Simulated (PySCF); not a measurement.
## Run report: C$_{6}$H$_{11}$NO, NMR shielding calculation

- system: C$_{6}$H$_{11}$NO
- method: GIAO HCTH407/6-311G** NMR shielding, non-relativistic, gas phase (PySCF 2.14.0)

The geometry comes from this level: GFN2-xTB. It belongs to a series of runs on one base structure; here: HCTH407/6-311G**; conv 1e-07. Figures and captions count atoms from 1; the log counts them from 0 in places.

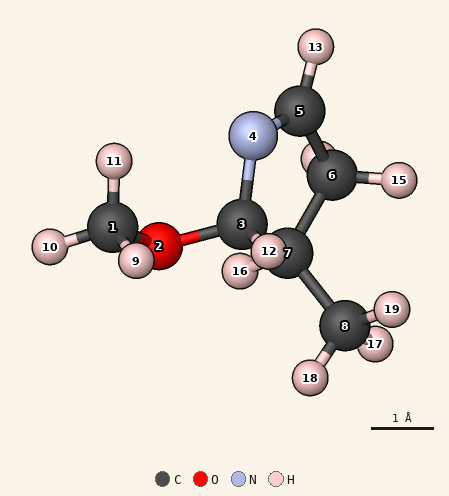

**Figure 1.** The structure as given in the input (ball-and-stick view, seen at a tilt; atoms are numbered from 1 in the order of the input). Bond lengths as drawn: C–C 1.50 to 1.55 Å, C–H 1.08 to 1.11 Å, C–N 1.26 to 1.45 Å and C–O 1.40 to 1.41 Å.

**Key numbers**

| quantity | value |
| --- | --- |
| outcome | converged |
| total energy | −365.264205 hartree |
| HOMO | −5.69 eV |
| LUMO | −1.13 eV |
| dipole moment | 1.44 D |
| isotropic shielding, C | 23.8 to 165.7 ppm |
| isotropic shielding, O | 254.7 ppm |
| isotropic shielding, N | −101.3 ppm |
| isotropic shielding, H | 24.4 to 31.3 ppm |
| hardware | 1 CPU thread, shared host |
| wall time | 51 s |
| peak memory | 0.78 GiB |

**Notes**

Settings chosen away from the usual ones: HCTH407/6-311G**; conv 1e-07.

**The input**
```
{"job": {"kind": "nmr", "xc": "HCTH407", "basis": "6-311G**", "pop": true, "scf": {"conv": 1e-07}}, "charge": 0, "multiplicity": 1}
C      2.797950    -0.423075     0.242115
O      1.459628    -0.468469     0.682007
C      0.533902    -0.067967    -0.286128
N      0.684770     1.332468    -0.639669
C     -0.401535     1.938410    -0.459769
C     -1.553924     1.123731     0.044712
C     -0.901445    -0.247524     0.279705
C     -1.650692    -1.400398    -0.370716
H      2.952334    -1.097537    -0.609502
H      3.404661    -0.749641     1.084121
H      3.078651     0.591515    -0.052747
H      0.692697    -0.648757    -1.214129
H     -0.485089     2.992293    -0.678741
H     -1.982979     1.564024     0.944932
H     -2.337454     1.077363    -0.715183
H     -0.789607    -0.440664     1.349115
H     -2.645541    -1.494090     0.059603
H     -1.116314    -2.333494    -0.209054
H     -1.749818    -1.238940    -1.442970
```

The first line tells a small driver script what to run in PySCF; the rest is the geometry in Å.

Run as:
```bash
OMP_NUM_THREADS=1 python <driver script> task.json out
```

**The program's output**
```
final grid: 148544 points
cycle   1  E = -365.1168590152  dE =  8.506e-01  |g| = 8.075e-01  |ddm| = 3.422e+00
cycle   2  E = -364.7333176757  dE =  3.835e-01  |g| = 1.557e+00  |ddm| = 2.447e+00
cycle   3  E = -365.2468627859  dE = -5.135e-01  |g| = 2.687e-01  |ddm| = 1.896e+00
cycle   4  E = -365.2615933266  dE = -1.473e-02  |g| = 1.043e-01  |ddm| = 2.724e-01
cycle   5  E = -365.2632262986  dE = -1.633e-03  |g| = 6.741e-02  |ddm| = 1.195e-01
cycle   6  E = -365.2641731259  dE = -9.468e-04  |g| = 1.219e-02  |ddm| = 5.584e-02
cycle   7  E = -365.2642036425  dE = -3.052e-05  |g| = 2.762e-03  |ddm| = 1.023e-02
cycle   8  E = -365.2642053327  dE = -1.690e-06  |g| = 7.647e-04  |ddm| = 2.783e-03
cycle   9  E = -365.2642054648  dE = -1.322e-07  |g| = 1.371e-04  |ddm| = 6.919e-04
cycle  10  E = -365.2642054682  dE = -3.417e-09  |g| = 6.497e-05  |ddm| = 1.864e-04
converged SCF energy = -365.2642054682

GIAO shielding tensors (ppm)
atom      isotropic    diamagn.    paramagn.     s11        s22        s33       span
  0 C      129.143     242.327    -113.184     95.685    107.670    184.074     88.388
  1 O      254.672     391.888    -137.216    224.126    237.928    301.961     77.835
  2 C       70.734     249.160    -178.426     45.112     76.566     90.524     45.412
  3 N     -101.297     328.061    -429.358   -388.257   -117.626    201.993    590.251
  4 C       23.847     254.463    -230.616    -67.510     33.428    105.623    173.133
  5 C      137.883     250.671    -112.788    109.361    135.514    168.774     59.413
  6 C      144.039     246.143    -102.104    121.653    145.125    165.339     43.686
  7 C      165.687     245.142     -79.454    153.629    158.212    185.221     31.593
  8 H       28.609      29.207      -0.599     24.880     26.777     34.169      9.289
  9 H       28.338      28.720      -0.381     24.740     26.069     34.207      9.467
 10 H       27.630      29.006      -1.376     23.147     26.253     33.491     10.344
 11 H       26.844      33.795      -6.952     25.233     26.895     28.402      3.169
 12 H       24.419      30.256      -5.837     22.894     23.956     26.407      3.513
 13 H       29.052      31.249      -2.196     25.602     27.529     34.026      8.424
 14 H       29.943      31.626      -1.683     26.056     29.645     34.128      8.072
 15 H       29.825      33.139      -3.314     27.128     28.967     33.380      6.252
 16 H       30.648      29.768       0.880     26.236     28.569     37.139     10.903
 17 H       30.610      30.397       0.212     26.145     29.227     36.457     10.312
 18 H       31.252      31.045       0.207     28.204     29.251     36.302      8.098
```

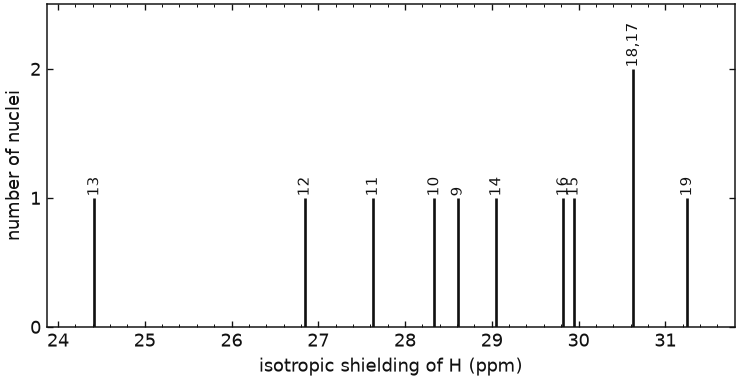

**Figure 2.** Isotropic shieldings of the hydrogen nuclei in this fixed geometry, labelled by atom number; shielding grows to the right, so chemical shift grows to the left. The least shielded is H13 (24.4 ppm), the most shielded H19 (31.3 ppm).

Hardware used: one thread of Arm Neoverse V1. The machine was shared with other jobs.
